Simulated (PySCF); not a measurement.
**C5H11ClOSi2: density, localisation and related maps**

```yaml
atoms:
  - { symbol: C, position_ang: [-2.4117, 0.6558, -0.8903] }
  - { symbol: C, position_ang: [-1.2989, 0.0970, -0.4370] }
  - { symbol: C, position_ang: [-1.3347, -1.1331, 0.4176] }
  - { symbol: C, position_ang: [0.0509, 0.6899, -0.7406] }
  - { symbol: C, position_ang: [1.0590, -0.3504, -1.2823] }
  - { symbol: Si, position_ang: [2.1724, -0.9621, 0.1435] }
  - { symbol: O, position_ang: [1.9339, 0.2936, 1.1835] }
  - { symbol: Si, position_ang: [0.8754, 1.4733, 0.8115] }
  - { symbol: Cl, position_ang: [-0.3375, 1.7595, 2.3732] }
  - { symbol: H, position_ang: [-3.3837, 0.2541, -0.6592] }
  - { symbol: H, position_ang: [-2.3998, 1.5409, -1.5043] }
  - { symbol: H, position_ang: [-0.8553, -1.9696, -0.0898] }
  - { symbol: H, position_ang: [-0.8078, -0.9636, 1.3551] }
  - { symbol: H, position_ang: [-2.3621, -1.4092, 0.6414] }
  - { symbol: H, position_ang: [-0.1052, 1.4563, -1.5055] }
  - { symbol: H, position_ang: [1.6946, 0.1467, -2.0192] }
  - { symbol: H, position_ang: [0.5368, -1.1394, -1.8232] }
  - { symbol: H, position_ang: [3.5959, -0.9394, -0.1678] }
  - { symbol: H, position_ang: [1.7265, -2.1662, 0.8348] }
  - { symbol: H, position_ang: [1.6461, 2.6765, 0.5362] }
```

Geometry: GFN2-xTB.

Theory: PBE0/pcSseg-1, SCF density, gas phase, non-relativistic (PySCF 2.14.0).

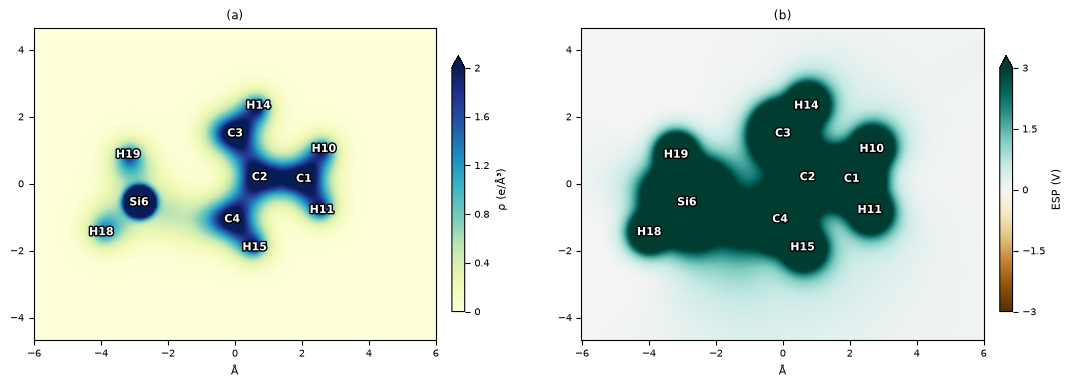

Figure 1. (a) electron density; (b) electrostatic potential on the plane of atoms C2, C3 and H14.

> What does the map show?

- The plane passes through C, Si and H nuclei.
- C–C (1.33 Å): ρ at the midpoint is about 2.3 e/Å³.
- C–H (1.08 Å): the density is about 2 e/Å³ at the midpoint.
- C–C (1.50 Å): the density is about 1.7 e/Å³ at the midpoint.
- Si–H (1.46 Å): ρ at the midpoint is about 0.83 e/Å³.
- The potential has no marked negative region in this plane.

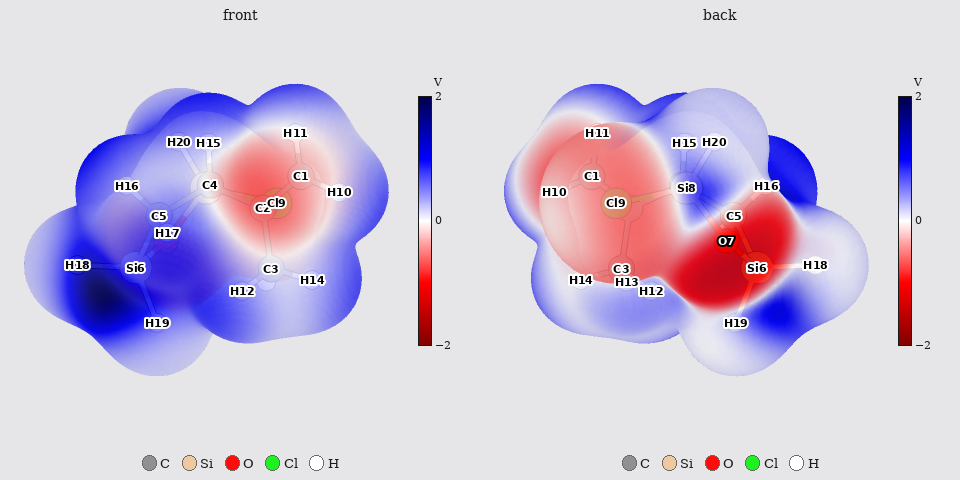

Figure 2. The molecular electrostatic potential painted on the density surface at 0.002 e/bohr³, seen from the front and from behind; the colour scale runs from red (negative) to blue (positive).

> Which sites attract a positive test charge, and which a negative one?

A positive charge is drawn to the negative regions and a negative charge to the positive ones. The most negative region (about −1.3 V, or −30 kcal/mol for a unit charge) lies over O7, the most positive (about +1.8 V, or +42 kcal/mol for a unit charge) over Si6. O7 is a likely acceptor of a hydrogen bond.

> What dipole moment does the calculation give?

Its dipole moment is 2.48 D.

The PBE0/pcSseg-1 NMR shielding run behind this (20 atoms in its input) took 2 min of wall time on one thread of Arm Neoverse N1, with a peak memory of 1.1 GiB. The host was shared with other jobs.
